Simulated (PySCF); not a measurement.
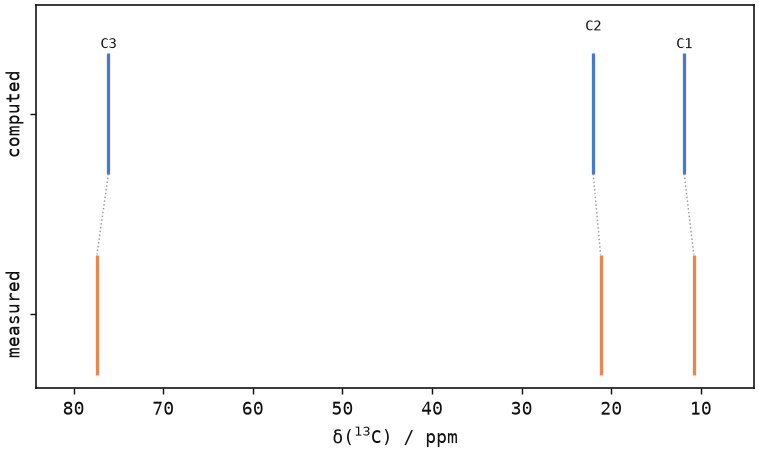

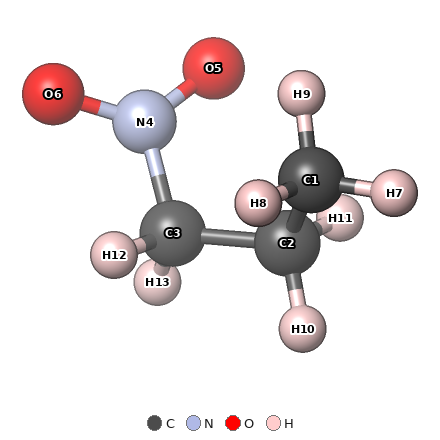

¹³C shifts of C₃H₇NO₂, SMILES CCC[N+](=O)[O-] against TMS: GIAO PBE0/cc-pVTZ (PySCF 2.14.0) for one gas-phase conformer (PBE0-D3(BJ)/def2-SVP, like atoms averaged; labels name one atom of each set) above, published measurements (solution) below; dotted lines join the same nuclei. Only nuclei with a measured value are shown, one named for each set of like atoms.

Is the order of the signals reproduced?

Answer. Yes, no dotted lines cross.

Give the values.

Answer.
```tsv
nucleus	computed	measured
C3	76.1	77.4
C2	22.0	21.2
C1	11.9	10.8
```

Run time: the PBE0/cc-pVTZ NMR shielding run behind this (13 atoms in its input) took 29 s of wall time on one thread of AMD EPYC 7B13, with a peak memory of 1.1 GiB. The host was shared with other jobs, which can slow a run.
